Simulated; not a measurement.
# The potential across Ca/Co(0001)

A slab of Ca/Co(0001) between vacuum on both sides (PBE, 6 × 6 k-points in the plane). The curve is the electrostatic potential energy of an electron, averaged over planes parallel to the surface; zero is the Fermi level.

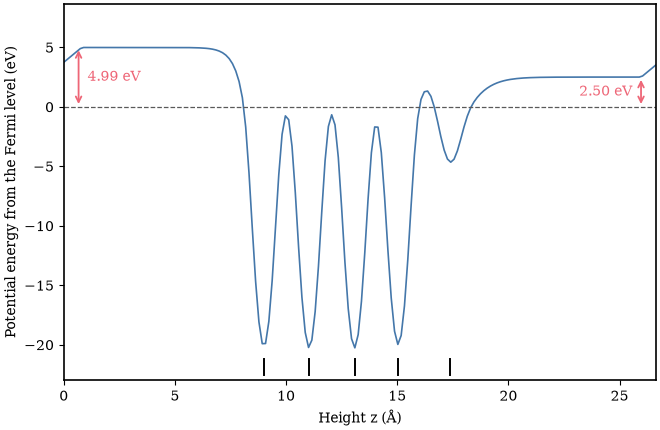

Away from the slab the potential is flat, and its height above the Fermi level is the work function: 2.50 eV on the upper face and 4.99 eV on the lower one. The difference of 2.49 eV is the step that the slab's dipole makes between its two sides. The kink at the cell's edge is the counter-step of the dipole correction. The ticks at the foot mark the five atomic layers, the adsorbate among them, 8.4 Å from the first to the last. There is one Ca atom to 21.8 Å² of surface. Ca sits on the upper face alone, in fcc hollows; whether it would rather sit elsewhere isn't told here. The lower face is bare. Near the atoms the curve depends on how their cores are smoothed; only its flat parts count here. With so few layers the work function can still change by about a tenth of an eV as the slab grows.

Values given without a source come from calculations.

Cost of the run (relaxation of atoms and DOS, PBE, spin-polarised, CaCo16, 17 atoms, k-mesh 6×6×1, cutoff 420 eV): 8 min of wall time on 4 threads of Arm Neoverse V1, shared host.
